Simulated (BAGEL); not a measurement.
# doublet CH4N2OSi+ at 4 levels

We compute a comparison of 4 runs (UHF/STO-3G, ROHF/6-31G*, ROHF/def2-SVP, UHF/def2-SVP) of doublet CH4N2OSi+. 

Program for the calculation: BAGEL 1.2.2.

1 further run of the same task is left out (set aside as unsound or not needed).

## Step 1: The molecule

CH4N2OSi+ has 9 atoms, charge +1, and is taken as a doublet. As SMILES of the parent species, `N#C[SiH](N)O`. The coordinates come from a GFN2-xTB relaxation. This is one conformer, not always the lowest. That shape belongs to the parent species and isn't relaxed for this state.

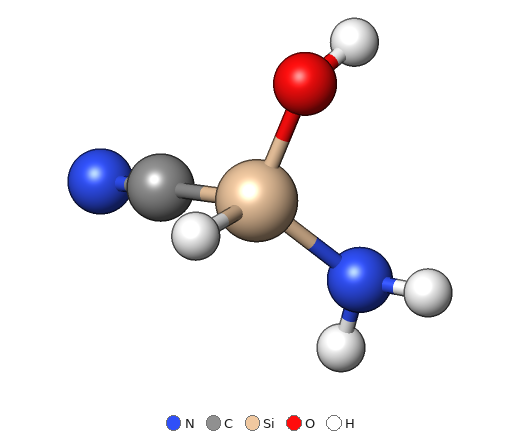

Viewed from a chosen angle; nitrogen blue, carbon grey, silicon light orange, oxygen red, hydrogen white.

## Step 2: A single-point energy at UHF/STO-3G (density fitting with qzvpp-jkfit) (run 1)

The input, hf.json:

```json
{ "bagel" : [

{
  "title" : "molecule",
  "basis" : "sto-3g",
  "df_basis" : "qzvpp-jkfit",
  "angstrom" : true,
  "geometry" : [
    { "atom" : "N", "xyz" : [       2.191590,      -0.756900,       1.703920 ] },
    { "atom" : "C", "xyz" : [       1.414690,      -0.293930,       1.001880 ] },
    { "atom" : "Si", "xyz" : [       0.178550,       0.466290,      -0.184220 ] },
    { "atom" : "N", "xyz" : [      -0.674080,      -0.919520,      -0.747790 ] },
    { "atom" : "O", "xyz" : [      -0.843070,       1.486960,       0.546370 ] },
    { "atom" : "H", "xyz" : [       0.874860,       1.350260,      -1.109270 ] },
    { "atom" : "H", "xyz" : [      -1.483110,      -0.788360,      -1.333970 ] },
    { "atom" : "H", "xyz" : [      -0.160330,      -1.732160,      -1.046420 ] },
    { "atom" : "H", "xyz" : [      -1.499100,       1.187360,       1.169510 ] }
  ]
},

{
  "title" : "uhf",
  "charge" : 1,
  "nopen" : 1
},

{
  "title" : "print",
  "file" : "orbitals.molden",
  "orbitals" : true
}

]}
```

Run with:

```bash
BAGEL_NUM_THREADS=1 BAGEL hf.json > hf.out
```

What it wrote:

```text
* using 1 threads per process

  ===============================================================
  ===============================================================

  *** Geometry ***

  { "atom" : "N", "xyz" : [      4.141505,     -1.430334,      3.219942 ] },
  { "atom" : "C", "xyz" : [      2.673377,     -0.555447,      1.893279 ] },
  { "atom" : "Si", "xyz" : [      0.337411,      0.881160,     -0.348125 ] },
  { "atom" : "N", "xyz" : [     -1.273827,     -1.737641,     -1.413118 ] },
  { "atom" : "O", "xyz" : [     -1.593171,      2.809947,      1.032490 ] },
  { "atom" : "H", "xyz" : [      1.653246,      2.551622,     -2.096216 ] },
  { "atom" : "H", "xyz" : [     -2.802672,     -1.489784,     -2.520838 ] },
  { "atom" : "H", "xyz" : [     -0.302980,     -3.273308,     -1.977447 ] },
  { "atom" : "H", "xyz" : [     -2.832888,      2.243785,      2.210054 ] },

  Number of auxiliary basis functions:      506

  Since a DF basis is specified, we compute 2- and 3-index integrals:
    o Being stored without compression. Storage requirement is 0.004 GB

  Number of basis functions:       33
  Number of electrons      :       46

    * METHOD: MOLECULE                             0.17

  *** Open-shell HF ***

  === Nuclear Repulsion ===
   210.9964991166

      * DIIS with orbital gradients will be used.

  === UHF iteration (sto-3g) ===
      0       -506.20956831          0.05429790           0.04
      1       -506.31446053          0.04432002           0.04
      2       -506.34240957          0.04081176           0.04
      3       -506.43167558          0.00199561           0.04
      4       -506.43261861          0.00082967           0.04
      5       -506.43286645          0.00021477           0.04
[... 31 lines of this table left out ...]
     37       -506.43293737          0.00000001           0.04
     38       -506.43293737          0.00000001           0.04
    * SCF iteration converged.

    * S^2 (UHF) is 0.7652

    * Permanent dipole moment:
           (    2.218712,     1.304739,     2.533278) a.u.

    * METHOD: UHF                                  1.60

    * METHOD: PRINT                                0.00

  ===============================================================
```

Run time: 2 s. Hardware: 1 thread of Arm Neoverse V2, shared host.

## Step 3: A single-point energy at ROHF/6-31G(d) (density fitting with qzvpp-jkfit, spherical functions) (run 2)

hf.json, as its differences from that of step 2:

```diff
@@ -4,3 +4,3 @@
   "title" : "molecule",
-  "basis" : "sto-3g",
+  "basis" : "6-31gs.json",
   "df_basis" : "qzvpp-jkfit",
@@ -21,3 +21,3 @@
 {
-  "title" : "uhf",
+  "title" : "rohf",
   "charge" : 1,
```

The basis set 6-31G* is read from a file made from the Basis Set Exchange's data (not shown).

Run with:

```bash
BAGEL_NUM_THREADS=1 BAGEL hf.json > hf.out
```

What it wrote:

```text
* using 1 threads per process

  ===============================================================
  ===============================================================

  *** Geometry ***

  { "atom" : "N", "xyz" : [      4.141505,     -1.430334,      3.219942 ] },
  { "atom" : "C", "xyz" : [      2.673377,     -0.555447,      1.893279 ] },
  { "atom" : "Si", "xyz" : [      0.337411,      0.881160,     -0.348125 ] },
  { "atom" : "N", "xyz" : [     -1.273827,     -1.737641,     -1.413118 ] },
  { "atom" : "O", "xyz" : [     -1.593171,      2.809947,      1.032490 ] },
  { "atom" : "H", "xyz" : [      1.653246,      2.551622,     -2.096216 ] },
  { "atom" : "H", "xyz" : [     -2.802672,     -1.489784,     -2.520838 ] },
  { "atom" : "H", "xyz" : [     -0.302980,     -3.273308,     -1.977447 ] },
  { "atom" : "H", "xyz" : [     -2.832888,      2.243785,      2.210054 ] },

  Number of auxiliary basis functions:      506

  Since a DF basis is specified, we compute 2- and 3-index integrals:
    o Being stored without compression. Storage requirement is 0.027 GB

  Number of basis functions:       82
  Number of electrons      :       46

    * METHOD: MOLECULE                             0.23

  *** Open-shell HF ***

  === Nuclear Repulsion ===
   210.9964991166

      * DIIS with orbital gradients will be used.

  === ROHF iteration (6-31gs.json) ===
      0       -512.13108878          0.05505734           0.12
      1       -512.27296715          0.05022517           0.11
      2       -512.33326743          0.04670814           0.11
      3       -512.56918605          0.00503961           0.11
      4       -512.58481545          0.00346249           0.13
      5       -512.59345537          0.00167288           0.11
[... 16 lines of this table left out ...]
     22       -512.59599196          0.00000001           0.11
     23       -512.59599196          0.00000000           0.11
    * SCF iteration converged.

    * S^2 (ROHF) is 0.7500

    * Permanent dipole moment:
           (    2.414879,     1.448805,     2.474174) a.u.

    * METHOD: ROHF                                 2.90

    * METHOD: PRINT                                0.01

  ===============================================================
```

Wall time 3.6 s (1 thread of Arm Neoverse V2, shared host); peak memory 0.11 GiB.

## Step 4: The energy at ROHF/def2-SVP (density fitting with qzvpp-jkfit) (run 3)

The input, hf.json:

```json
{ "bagel": [

{
  "title": "molecule",
  "basis": "svp",
  "df_basis": "qzvpp-jkfit",
  "angstrom": true,
  "geometry": [
    { "atom": "N", "xyz": [       2.191590,      -0.756900,       1.703920 ] },
    { "atom": "C", "xyz": [       1.414690,      -0.293930,       1.001880 ] },
    { "atom": "Si", "xyz": [       0.178550,       0.466290,      -0.184220 ] },
    { "atom": "N", "xyz": [      -0.674080,      -0.919520,      -0.747790 ] },
    { "atom": "O", "xyz": [      -0.843070,       1.486960,       0.546370 ] },
    { "atom": "H", "xyz": [       0.874860,       1.350260,      -1.109270 ] },
    { "atom": "H", "xyz": [      -1.483110,      -0.788360,      -1.333970 ] },
    { "atom": "H", "xyz": [      -0.160330,      -1.732160,      -1.046420 ] },
    { "atom": "H", "xyz": [      -1.499100,       1.187360,       1.169510 ] }
  ]
},

{
  "title": "rohf",
  "charge": 1,
  "nopen": 1
},

{
  "title": "print",
  "file": "orbitals.molden",
  "orbitals": true
}

]}
```

Run with:

```bash
BAGEL_NUM_THREADS=1 BAGEL hf.json > hf.out
```

What it wrote:

```text
* using 1 threads per process

  ===============================================================
  ===============================================================

  *** Geometry ***

  { "atom" : "N", "xyz" : [      4.141505,     -1.430334,      3.219942 ] },
  { "atom" : "C", "xyz" : [      2.673377,     -0.555447,      1.893279 ] },
  { "atom" : "Si", "xyz" : [      0.337411,      0.881160,     -0.348125 ] },
  { "atom" : "N", "xyz" : [     -1.273827,     -1.737641,     -1.413118 ] },
  { "atom" : "O", "xyz" : [     -1.593171,      2.809947,      1.032490 ] },
  { "atom" : "H", "xyz" : [      1.653246,      2.551622,     -2.096216 ] },
  { "atom" : "H", "xyz" : [     -2.802672,     -1.489784,     -2.520838 ] },
  { "atom" : "H", "xyz" : [     -0.302980,     -3.273308,     -1.977447 ] },
  { "atom" : "H", "xyz" : [     -2.832888,      2.243785,      2.210054 ] },

  Number of auxiliary basis functions:      506

  Since a DF basis is specified, we compute 2- and 3-index integrals:
    o Being stored without compression. Storage requirement is 0.036 GB

  Number of basis functions:       94
  Number of electrons      :       46

    * METHOD: MOLECULE                             0.23

  *** Open-shell HF ***

  === Nuclear Repulsion ===
   210.9964991166

      * DIIS with orbital gradients will be used.

  === ROHF iteration (svp) ===
      0       -511.96278145          0.04290793           0.14
      1       -512.11697590          0.03696206           0.13
      2       -512.17997556          0.03213858           0.13
      3       -512.33306703          0.00431078           0.15
      4       -512.34496576          0.00276508           0.14
      5       -512.35132773          0.00119816           0.13
[... 15 lines of this table left out ...]
     21       -512.35286856          0.00000001           0.15
     22       -512.35286856          0.00000001           0.13
    * SCF iteration converged.

    * S^2 (ROHF) is 0.7500

    * Permanent dipole moment:
           (    2.412344,     1.415437,     2.442085) a.u.

    * METHOD: ROHF                                 3.30

    * METHOD: PRINT                                0.02

  ===============================================================
```

Run time: 3.9 s. Hardware: 1 thread of Arm Neoverse V2, shared host; peak memory 0.14 GiB.

## Step 5: The energy at UHF/def2-SVP (density fitting with qzvpp-jkfit) (run 4)

The input, input.json:

```json
{ "bagel" : [

{
  "title" : "molecule",
  "basis" : "svp",
  "df_basis" : "qzvpp-jkfit",
  "angstrom" : true,
  "geometry" : [
    { "atom" : "N", "xyz" : [       2.191590,      -0.756900,       1.703920 ] },
    { "atom" : "C", "xyz" : [       1.414690,      -0.293930,       1.001880 ] },
    { "atom" : "Si", "xyz" : [       0.178550,       0.466290,      -0.184220 ] },
    { "atom" : "N", "xyz" : [      -0.674080,      -0.919520,      -0.747790 ] },
    { "atom" : "O", "xyz" : [      -0.843070,       1.486960,       0.546370 ] },
    { "atom" : "H", "xyz" : [       0.874860,       1.350260,      -1.109270 ] },
    { "atom" : "H", "xyz" : [      -1.483110,      -0.788360,      -1.333970 ] },
    { "atom" : "H", "xyz" : [      -0.160330,      -1.732160,      -1.046420 ] },
    { "atom" : "H", "xyz" : [      -1.499100,       1.187360,       1.169510 ] }
  ]
},

{
  "title" : "uhf",
  "charge" : 1,
  "nopen" : 1
},

{
  "title" : "print",
  "file" : "orbitals.molden",
  "orbitals" : true
}

]}
```

Run with:

```bash
BAGEL_NUM_THREADS=1 BAGEL input.json > input.out
```

What it wrote:

```text
* using 1 threads per process

  ===============================================================
  ===============================================================

  *** Geometry ***

  { "atom" : "N", "xyz" : [      4.141505,     -1.430334,      3.219942 ] },
  { "atom" : "C", "xyz" : [      2.673377,     -0.555447,      1.893279 ] },
  { "atom" : "Si", "xyz" : [      0.337411,      0.881160,     -0.348125 ] },
  { "atom" : "N", "xyz" : [     -1.273827,     -1.737641,     -1.413118 ] },
  { "atom" : "O", "xyz" : [     -1.593171,      2.809947,      1.032490 ] },
  { "atom" : "H", "xyz" : [      1.653246,      2.551622,     -2.096216 ] },
  { "atom" : "H", "xyz" : [     -2.802672,     -1.489784,     -2.520838 ] },
  { "atom" : "H", "xyz" : [     -0.302980,     -3.273308,     -1.977447 ] },
  { "atom" : "H", "xyz" : [     -2.832888,      2.243785,      2.210054 ] },

  Number of auxiliary basis functions:      506

  Since a DF basis is specified, we compute 2- and 3-index integrals:
    o Being stored without compression. Storage requirement is 0.036 GB

  Number of basis functions:       94
  Number of electrons      :       46

    * METHOD: MOLECULE                             0.23

  *** Open-shell HF ***

  === Nuclear Repulsion ===
   210.9964991166

      * DIIS with orbital gradients will be used.

  === UHF iteration (svp) ===
      0       -511.96278145          0.04290793           0.13
      1       -512.12517327          0.03679960           0.13
      2       -512.18862434          0.03224503           0.13
      3       -512.33967755          0.00393057           0.13
      4       -512.34991801          0.00244350           0.14
      5       -512.35535538          0.00106062           0.13
[... 24 lines of this table left out ...]
     30       -512.35725737          0.00000002           0.13
     31       -512.35725738          0.00000001           0.13
    * SCF iteration converged.

    * S^2 (UHF) is 0.7602

    * Permanent dipole moment:
           (    2.403304,     1.401470,     2.442631) a.u.

    * METHOD: UHF                                  4.41

    * METHOD: PRINT                                0.02

  ===============================================================
```

Wall time 5.1 s (1 thread of Arm Neoverse V2, shared host); peak memory 0.14 GiB.

## Step 6: Overview of the runs

```
run                                                                level  energy (Eh)   ⟨S²⟩  wall time
  1                        UHF/STO-3G (density fitting with qzvpp-jkfit)  -506.432937  0.765        2 s
  2  ROHF/6-31G* (density fitting with qzvpp-jkfit, spherical functions)  -512.595992  0.750      3.6 s
  3                     ROHF/def2-SVP (density fitting with qzvpp-jkfit)  -512.352869  0.750      3.9 s
  4                      UHF/def2-SVP (density fitting with qzvpp-jkfit)  -512.357257  0.760      5.1 s
```

## Step 7: Outcome

| quantity | value |
| --- | --- |
| run 4: total energy | -512.35726 Eh |
| run 4: ⟨S²⟩ | 0.760 |

**Reading.** In run 1 the basis is minimal, so the values are rough. All runs together took 15 s, the longest 5.1 s.
